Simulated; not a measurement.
# BFGaH4N: what the fields show

```yaml
atoms:
  - { symbol: B, position_ang: [0.4842, 1.3295, -0.3363] }
  - { symbol: N, position_ang: [0.1405, 0.2796, 0.5214] }
  - { symbol: Ga, position_ang: [-0.5125, -1.3352, -0.0592] }
  - { symbol: F, position_ang: [-0.8370, -2.4247, 1.2794] }
  - { symbol: H, position_ang: [0.3468, 1.1731, -1.5197] }
  - { symbol: H, position_ang: [0.9064, 2.3616, 0.1027] }
  - { symbol: H, position_ang: [0.2556, 0.4093, 1.5168] }
  - { symbol: H, position_ang: [-0.7841, -1.7932, -1.5050] }
```

Geometry: PBE0-D4/def2-TZVP.

All numbers below come from RKS PBE0-D4/def2-TZVPP.

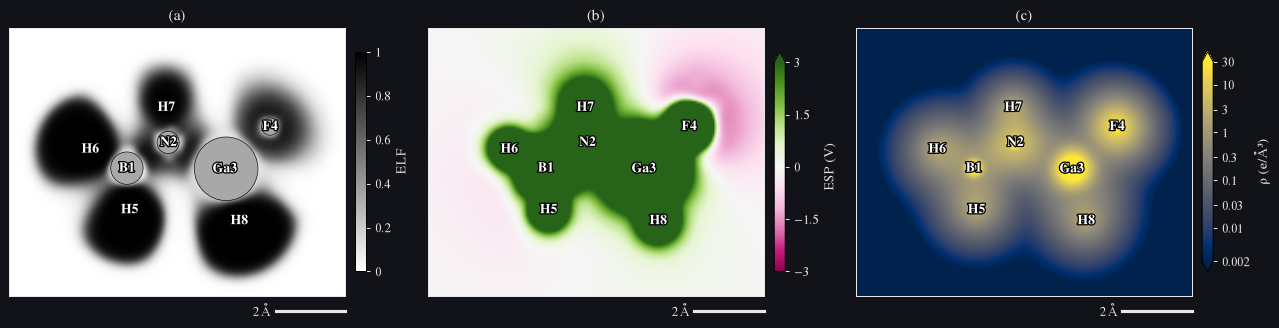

Figure 1. (a) ELF; (b) molecular electrostatic potential; (c) electron density on the molecular plane. Grey discs cover the atomic cores in the ELF map.

### What does the map show?

- The section cuts through B, N, Ga, F and H sites.
- B–N (1.40 Å): the density is about 2 e/Å³ at the midpoint; the ELF peaks at about 0.90 between the atoms; a polar covalent bond.
- Ga–F (1.76 Å): ρ is about 0.89 e/Å³ halfway; the ELF peaks at about 0.80 in the valence shell of F, 0.5 Å from its nucleus, and is about 0.20 at the midpoint.
- Ga–N (1.84 Å): ρ is about 0.92 e/Å³ halfway; the ELF peaks at about 0.90 in the valence shell of N, 0.6 Å from its nucleus, and is about 0.35 at the midpoint.
- N–H (1.01 Å): ρ at the midpoint is about 2.9 e/Å³; the ELF climbs to about 1 towards the hydrogen, as it does in any bond to H (a covalent bond by its length).
- B–H (1.20 Å): ρ is about 1.3 e/Å³ halfway; the ELF climbs to about 1 towards the hydrogen (an ordinary covalent bond to hydrogen).
- The ELF also peaks beside F4, away from the bonds: lone-pair regions.
- In this plane, outside the dense part of the molecule, the potential is most negative (−1.6 V) near F4.

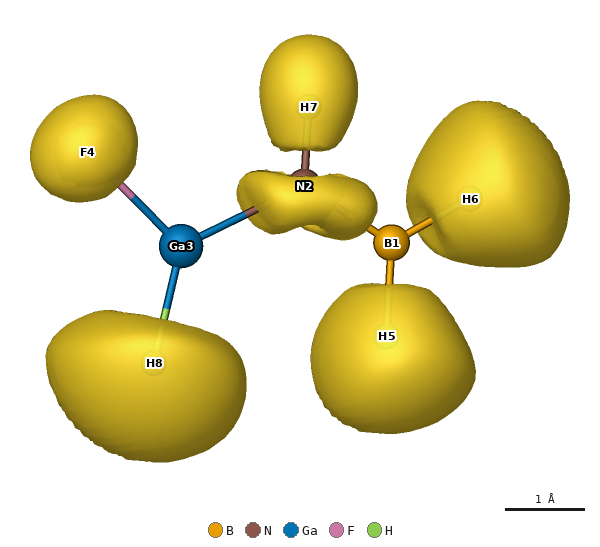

Figure 2. Isosurface of the ELF at 0.8 (yellow), seen at a tilt. Only the valence region is drawn (cores and ρ < 0.01 e/Å³ removed).

### What do the ELF domains correspond to?

The surface consists of four regions around hydrogen nuclei, one region on N in which the atom's valence shell and bonds are merged and one region wrapped around F (its valence shell).

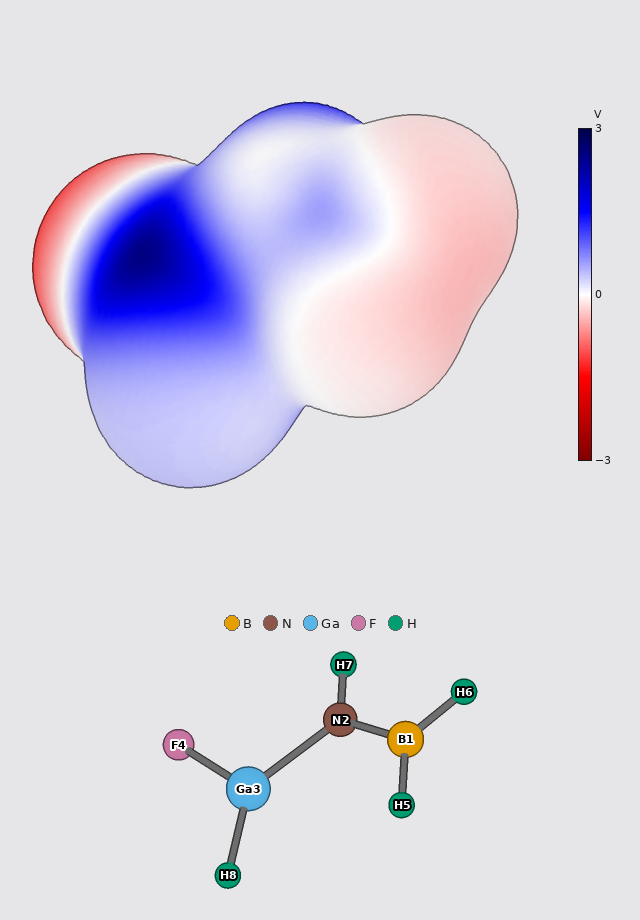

Figure 3. The molecular electrostatic potential painted on the density surface at 0.001 e/bohr³, seen at a tilt; red is negative and blue positive. The bare structure is drawn below in the same view.

### Which sites attract a positive test charge, and which a negative one?

A positive charge is drawn to the negative regions and a negative charge to the positive ones. The most negative region (about −1.3 V, or −30 kcal/mol for a unit charge) lies over F4, the most positive (about +2.4 V, or +55 kcal/mol for a unit charge) over Ga3.

The PBE0-D4/def2-TZVPP single point behind this (8 atoms in its input) took 3.6 s of wall time on 2 threads of Arm Neoverse V1. Command: `dft run in.yaml --threads 2 --pin off --events-out ev --progress --plain --max-ram 4352MiB`. The host was shared, so the time is rough. The program was a development build.
